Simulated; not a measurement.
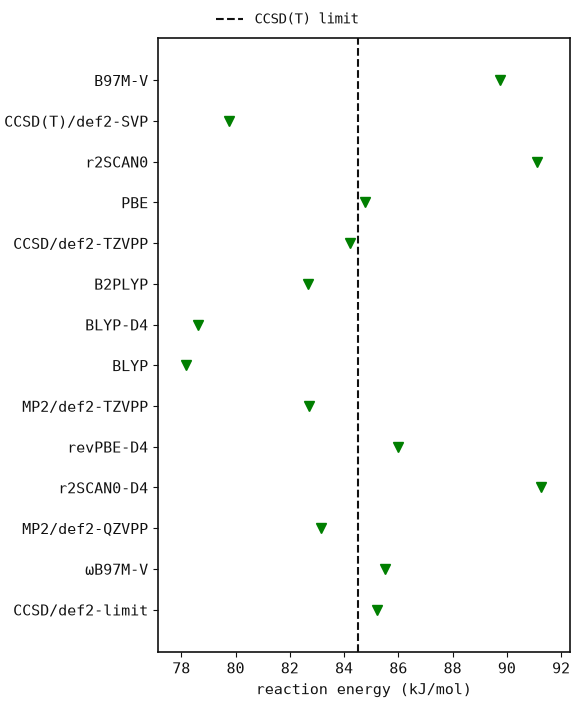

Electronic reaction energy of C₂H₅ClMg (C[CH2][Mg][Cl]) + H₂O (O) → C₂H₆MgO (C[CH2][Mg][OH]) + HCl (Cl) (SMILES in brackets) at several levels (functionals in def2-TZVPP unless a basis is named), isolated molecules at PBE0-D4 triple-zeta geometries, minima by their frequencies, no zero-point or thermal terms. The line is frozen-core CCSD(T) at the basis limit (MP2 extrapolated from triple and quadruple zeta, plus CCSD(T) less MP2 in a smaller set). B2PLYP holds a correlation term that converges slowly with the basis, so part of the distance to the limit is basis error. No dispersion term is added to r2SCAN0, PBE, B2PLYP and BLYP. The distance of CCSD(T)/def2-SVP, CCSD/def2-TZVPP, MP2/def2-TZVPP and MP2/def2-QZVPP to the limit includes basis error.

> Which level comes closest to the line (CCSD(T) limit), and which misses most?

Closest PBE (84.8 kJ/mol) and CCSD/def2-TZVPP (84.2 kJ/mol), against 84.5 kJ/mol; farthest r2SCAN0-D4 (91.3 kJ/mol).

> Give the values.

```tsv
level	kJ/mol	less CCSD(T) limit
B97M-V	89.8	5.2
CCSD(T)/def2-SVP	79.7	−4.8
r2SCAN0	91.1	6.6
PBE	84.8	0.3
CCSD/def2-TZVPP	84.2	−0.3
B2PLYP	82.7	−1.8
BLYP-D4	78.6	−5.9
BLYP	78.2	−6.3
MP2/def2-TZVPP	82.7	−1.8
revPBE-D4	86.0	1.5
r2SCAN0-D4	91.3	6.8
MP2/def2-QZVPP	83.2	−1.4
ωB97M-V	85.5	1.0
CCSD/def2-limit	85.2	0.7
CCSD(T) limit	84.5	0.0
```

Caveats: outer-core shells are correlated without core-valence functions, which makes the correlated values less sure; one conformer of each flexible molecule.
